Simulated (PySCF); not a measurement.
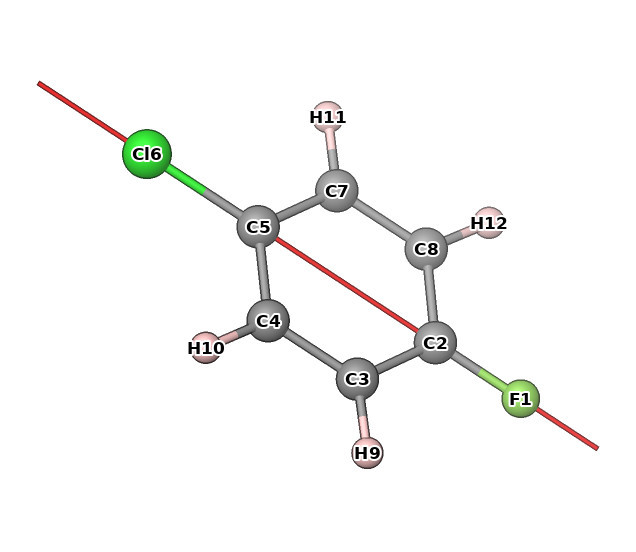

A line through the centre of mass is drawn in. Distant atoms are faded towards the background colour. The geometry was computed by an optimisation with PBE0-D3(BJ)/def2-SVP. No frequency run is at hand to confirm it as a minimum.

### Is the line a proper rotation axis of the structure, and of what order?

Yes, a C2 axis. A turn by 180° leaves F1, C2, C5, Cl6 in place and moves C3 ↔ C8; C4 ↔ C7; H9 ↔ H12; H10 ↔ H11. The point group is C2v.

Cost: the PBE0-D3(BJ)/def2-SVP geometry optimisation behind this (12 atoms in its input) took 38 s on one thread (processor not recorded).
